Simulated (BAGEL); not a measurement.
# CH3FOSi (SMILES CO[Si]F) at HF/STO-3G (density fitting with qzvpp-jkfit)

Aim: the vertical electron affinity of CH3FOSi at HF/STO-3G (density fitting with qzvpp-jkfit), from 2 runs. 

The results are computed with BAGEL 1.2.2.

### Step 1. The molecule

The species is CH3FOSi (7 atoms), meant as a singlet with charge 0. As SMILES, `CO[Si]F`. The coordinates come from a PBE0-D4/def2-TZVP relaxation. This is one conformer, not always the lowest.

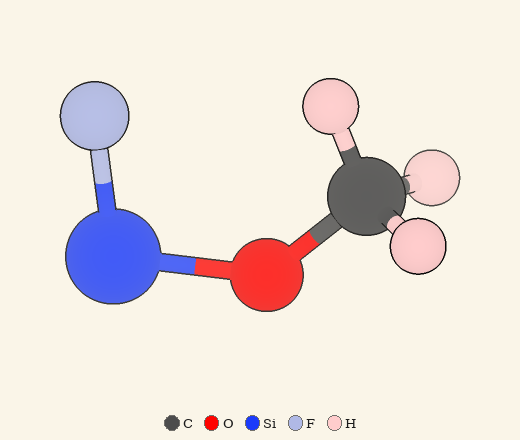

Viewed from a chosen angle; carbon dark grey, oxygen red, silicon blue, fluorine light blue, hydrogen pink.

### Step 2. The energy at HF/STO-3G (density fitting with qzvpp-jkfit)

input.json

```json
{ "bagel": [

{
  "title": "molecule",
  "basis": "sto-3g",
  "df_basis": "qzvpp-jkfit",
  "angstrom": true,
  "geometry": [
    { "atom": "C", "xyz": [   -0.503600,    0.227100,    0.591000 ] },
    { "atom": "O", "xyz": [    0.658100,    0.670200,   -0.085400 ] },
    { "atom": "Si", "xyz": [    1.551000,    0.028500,   -1.285700 ] },
    { "atom": "F", "xyz": [    0.775300,   -1.362500,   -1.591300 ] },
    { "atom": "H", "xyz": [   -0.842000,   -0.740100,    0.213800 ] },
    { "atom": "H", "xyz": [   -0.282000,    0.142900,    1.656600 ] },
    { "atom": "H", "xyz": [   -1.295700,    0.965900,    0.455500 ] }
  ]
},
{
  "title": "hf"
},
{
  "title": "print",
  "file": "orbitals.molden",
  "orbitals": true
}

]}
```

On the command line:

```
$ BAGEL_NUM_THREADS=1 BAGEL input.json > input.out
```

The log of the run:

```text
* using 1 threads per process

  ===============================================================
  ===============================================================

  *** Geometry ***

  { "atom" : "C", "xyz" : [     -0.951666,      0.429157,      1.116828 ] },
  { "atom" : "O", "xyz" : [      1.243629,      1.266494,     -0.161383 ] },
  { "atom" : "Si", "xyz" : [      2.930965,      0.053857,     -2.429621 ] },
  { "atom" : "F", "xyz" : [      1.465105,     -2.574752,     -3.007121 ] },
  { "atom" : "H", "xyz" : [     -1.591149,     -1.398586,      0.404023 ] },
  { "atom" : "H", "xyz" : [     -0.532903,      0.270042,      3.130520 ] },
  { "atom" : "H", "xyz" : [     -2.448518,      1.825286,      0.860770 ] },

  Number of auxiliary basis functions:      411

  Since a DF basis is specified, we compute 2- and 3-index integrals:
    o Being stored without compression. Storage requirement is 0.002 GB

  Number of basis functions:       27
  Number of electrons      :       40

    * METHOD: MOLECULE                             0.12

  *** RHF ***

  === Nuclear Repulsion ===
   163.0595338348

      * DIIS with orbital gradients will be used.

  === RHF iteration (sto-3g) ===
      0       -496.55831629          0.01827452           0.01
      1       -496.64008439          0.00556782           0.01
      2       -496.64649785          0.00111648           0.01
      3       -496.64696143          0.00034862           0.01
      4       -496.64701093          0.00010351           0.01
      5       -496.64701658          0.00001945           0.01
      6       -496.64701675          0.00000512           0.01
      7       -496.64701676          0.00000151           0.01
      8       -496.64701677          0.00000028           0.01
      9       -496.64701677          0.00000009           0.01
     10       -496.64701677          0.00000004           0.01
     11       -496.64701677          0.00000001           0.01
     12       -496.64701677          0.00000000           0.01
    * SCF iteration converged.

    * Permanent dipole moment:
           (    0.074297,     0.026098,    -0.044565) a.u.

    * METHOD: HF                                   0.25

    * METHOD: PRINT                                0.00

  ===============================================================
```

It took 0.5 s on 1 thread of Arm Neoverse V1, shared host; peak memory 0.081 GiB.

### Step 3. The doublet anion, same level

calc.json

```json
{ "bagel" : [

{
  "title" : "molecule",
  "basis" : "sto-3g",
  "df_basis" : "qzvpp-jkfit",
  "angstrom" : true,
  "geometry" : [
    { "atom" : "C", "xyz" : [   -0.503600,    0.227100,    0.591000 ] },
    { "atom" : "O", "xyz" : [    0.658100,    0.670200,   -0.085400 ] },
    { "atom" : "Si", "xyz" : [    1.551000,    0.028500,   -1.285700 ] },
    { "atom" : "F", "xyz" : [    0.775300,   -1.362500,   -1.591300 ] },
    { "atom" : "H", "xyz" : [   -0.842000,   -0.740100,    0.213800 ] },
    { "atom" : "H", "xyz" : [   -0.282000,    0.142900,    1.656600 ] },
    { "atom" : "H", "xyz" : [   -1.295700,    0.965900,    0.455500 ] }
  ]
},
{ "title" : "uhf", "charge" : -1, "nopen" : 1 },
{ "title" : "print", "file" : "orbitals.molden", "orbitals" : true }

]}
```

On the command line:

```
$ BAGEL_NUM_THREADS=1 BAGEL calc.json > calc.out
```

The log of the run:

```text
* using 1 threads per process

  ===============================================================
  ===============================================================

  *** Geometry ***

  { "atom" : "C", "xyz" : [     -0.951666,      0.429157,      1.116828 ] },
  { "atom" : "O", "xyz" : [      1.243629,      1.266494,     -0.161383 ] },
  { "atom" : "Si", "xyz" : [      2.930965,      0.053857,     -2.429621 ] },
  { "atom" : "F", "xyz" : [      1.465105,     -2.574752,     -3.007121 ] },
  { "atom" : "H", "xyz" : [     -1.591149,     -1.398586,      0.404023 ] },
  { "atom" : "H", "xyz" : [     -0.532903,      0.270042,      3.130520 ] },
  { "atom" : "H", "xyz" : [     -2.448518,      1.825286,      0.860770 ] },

  Number of auxiliary basis functions:      411

  Since a DF basis is specified, we compute 2- and 3-index integrals:
    o Being stored without compression. Storage requirement is 0.002 GB

  Number of basis functions:       27
  Number of electrons      :       40

    * METHOD: MOLECULE                             0.12

  *** Open-shell HF ***

  === Nuclear Repulsion ===
   163.0595338348

      * DIIS with orbital gradients will be used.

  === UHF iteration (sto-3g) ===
      0       -496.31439941          0.03550976           0.03
      1       -496.39453764          0.00907091           0.03
      2       -496.40067973          0.00330919           0.03
      3       -496.40142376          0.00108773           0.03
      4       -496.40159147          0.00013558           0.03
      5       -496.40159484          0.00002753           0.03
      6       -496.40159512          0.00000753           0.03
      7       -496.40159518          0.00000196           0.03
      8       -496.40159519          0.00000029           0.03
      9       -496.40159520          0.00000012           0.03
     10       -496.40159520          0.00000006           0.03
     11       -496.40159520          0.00000002           0.03
     12       -496.40159520          0.00000001           0.03
    * SCF iteration converged.

    * S^2 (UHF) is 0.7532

    * Permanent dipole moment:
           (    0.854387,     0.196387,    -0.587416) a.u.

    * METHOD: UHF                                  0.42

    * METHOD: PRINT                                0.00

  ===============================================================
```

Run time: 0.66 s. Hardware: 1 thread of Arm Neoverse V1, shared host; peak memory 0.081 GiB.

### Step 4. Results

At HF/STO-3G (density fitting with qzvpp-jkfit):

| quantity | value |
| --- | --- |
| singlet CH3FOSi: total energy | -496.64702 Eh |
| singlet CH3FOSi: dipole moment | 0.23 D |
| singlet CH3FOSi: HOMO energy | -6.86 eV |
| singlet CH3FOSi: LUMO energy | 7.19 eV |
| singlet CH3FOSi: HOMO–LUMO gap | 14.05 eV |
| doublet anion: total energy | -496.40160 Eh |
| doublet anion: ⟨S²⟩ | 0.753 |
| vertical electron affinity (to the doublet anion) | -6.678 eV |

In words: The anion lies 6.68 eV (644 kJ/mol) above the neutral: the electron isn't bound at this level, and such a value depends on the basis. Without diffuse functions anions come out too high. Hartree–Fock misses the correlation that binds many anions. In a minimal basis such a difference can be off by several eV, whatever the method.
